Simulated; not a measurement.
**CH4AlFS···CH4: density, localisation and related maps**

Input file:

```
crystal:
  periodic: [false, false, false]
  atoms:
    - {symbol: Al, position_ang: [-1.135966, 0.220732, -0.251423]}
    - {symbol: C, position_ang: [1.452375, -0.177850, 1.276817]}
    - {symbol: C, position_ang: [-0.361193, -0.751049, -1.731585]}
    - {symbol: F, position_ang: [-1.912073, -0.561723, 0.983768]}
    - {symbol: H, position_ang: [1.169766, 0.811629, 0.904548]}
    - {symbol: S, position_ang: [-1.290052, 2.399022, -0.239800]}
    - {symbol: H, position_ang: [1.998041, -0.720628, 0.506682]}
    - {symbol: H, position_ang: [0.577301, -0.751519, 1.590598]}
    - {symbol: H, position_ang: [2.090556, -0.031370, 2.147916]}
    - {symbol: H, position_ang: [0.465834, -0.197198, -2.183097]}
    - {symbol: H, position_ang: [0.008794, -1.730277, -1.418971]}
    - {symbol: H, position_ang: [-1.108170, -0.916119, -2.514116]}
    - {symbol: H, position_ang: [-1.955311, 2.406451, 0.928666]}
basis:
  gaussian: {orbitals: def2-TZVPP}
hamiltonian: {xc: pbe0, dispersion: d4}
output: {orbitals: {seedname: orbitals}}
```

Run with:

```sh
dft run in.yaml --threads 8 --pin off --events-out ev --progress --plain --max-ram 19148MiB
```

The product side of a reaction path; geometry: PBE0-D4/def2-TZVP.

Theory: RKS PBE0-D4/def2-TZVPP.

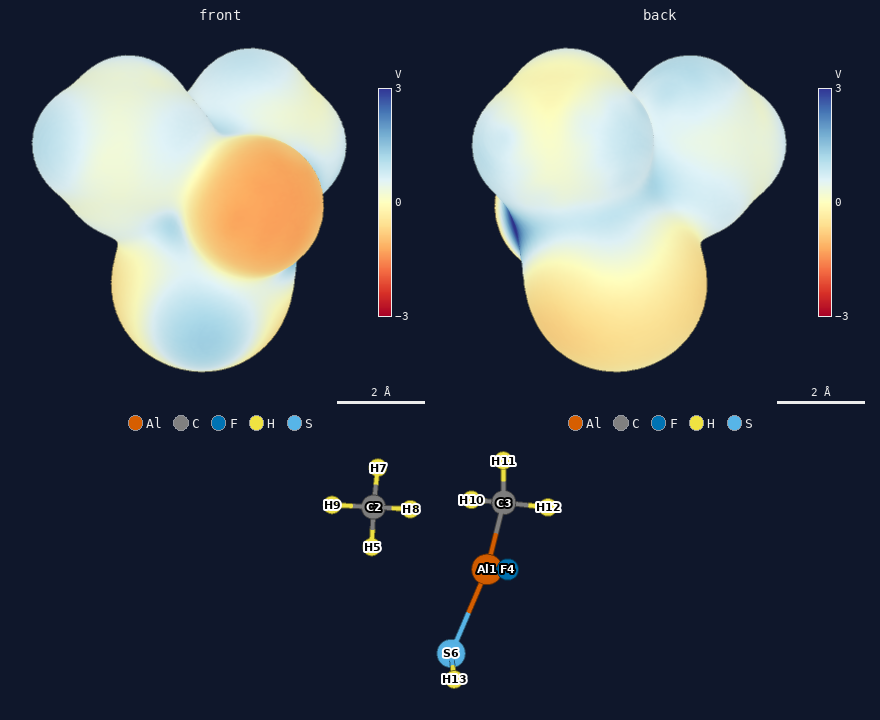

Figure 1. The electrostatic potential painted on the density surface at 0.002 e/bohr³, seen from the front and from behind; red is negative and blue positive. The bare structure is drawn below in the same view.

### Where is the surface potential most negative and most positive?

The most negative region (about −1.3 V) lies over F4, the most positive (about +2.9 V) over Al1.

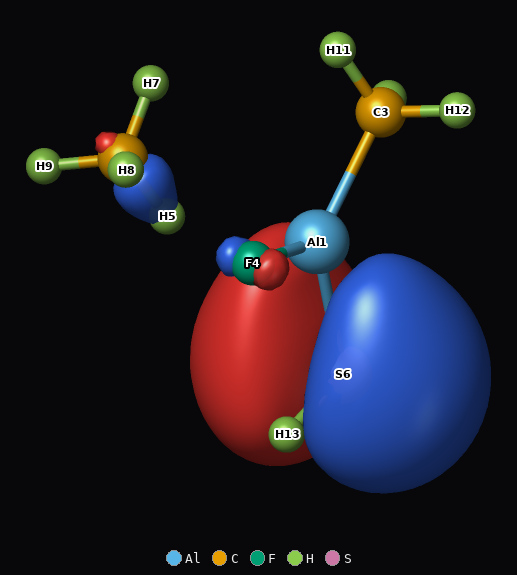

Figure 2. The HOMO at ±0.08 Å⁻³ᐟ² (red and blue are the two phases), seen at a tilt.

### Describe this orbital and give its energy.

It lies mainly on S6 (about 85 %); largely a lone pair of S6. Its energy is −7.67 eV.

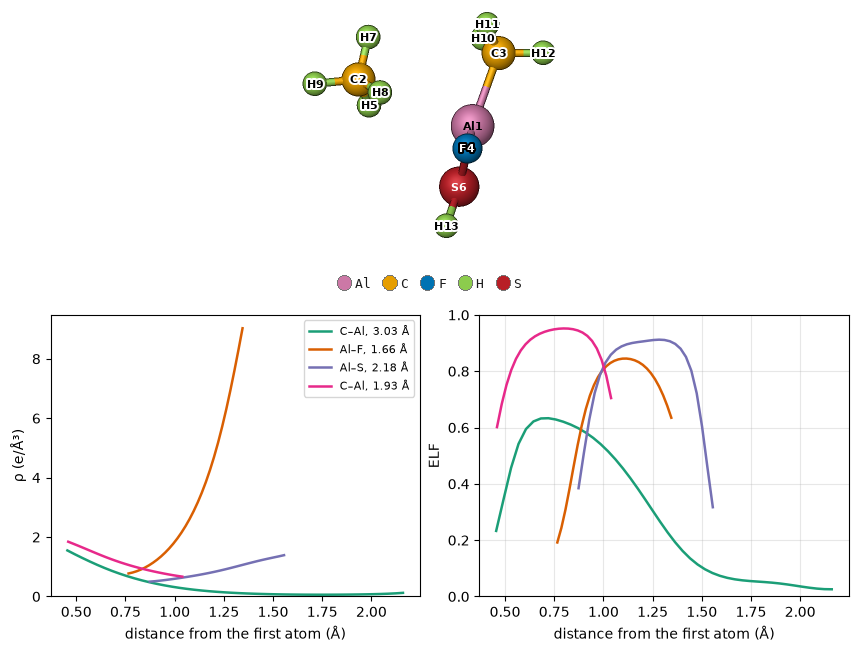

Figure 3. Electron density and electron localisation function along straight lines between neighbouring atoms. The curves leave out the atomic cores. The structure is drawn too.

### What can be read from the curves?

C2···Al1 (3.03 Å): the density falls to about 0.06 e/Å³ on the way; the ELF is about 0.10 at the midpoint.
Al–F (1.66 Å): the density is about 0.9 e/Å³ at the midpoint; the ELF peaks at about 0.85 in the valence shell of F, 0.5 Å from its nucleus, and is about 0.40 at the midpoint.
Al–S (2.18 Å): the density is about 0.69 e/Å³ at the midpoint; the ELF peaks at about 0.90 in the valence shell of S, 0.9 Å from its nucleus, and is about 0.90 at the midpoint.
C–Al (1.93 Å): ρ at the midpoint is about 0.75 e/Å³; the ELF peaks at about 0.95 between the atoms, as expected for a polar covalent bond.

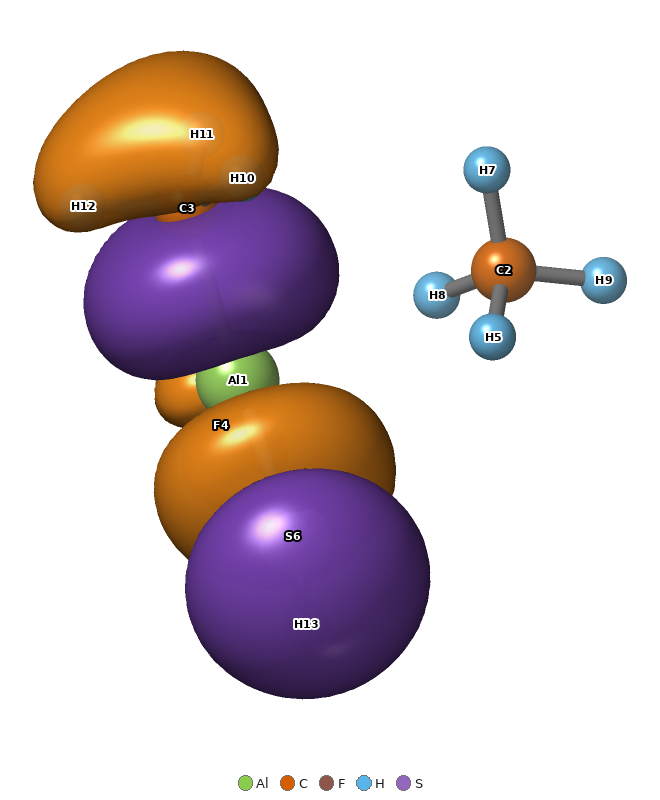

Figure 4. The HOMO−1 at ±0.08 Å⁻³ᐟ² (orange and purple are the two phases), seen at an oblique angle.

### What is the character of this orbital?

Its weight (Hirshfeld) is mainly on S6 (about 40 %), C3 (about 30 %) and Al1 (about 15 %). Its energy is −8.42 eV.

Time and hardware: the PBE0-D4/def2-TZVPP run behind this (13 atoms in its input) took 2 s of wall time on 8 threads of Arm Neoverse V2. The host was shared with other jobs. The program was a development build.
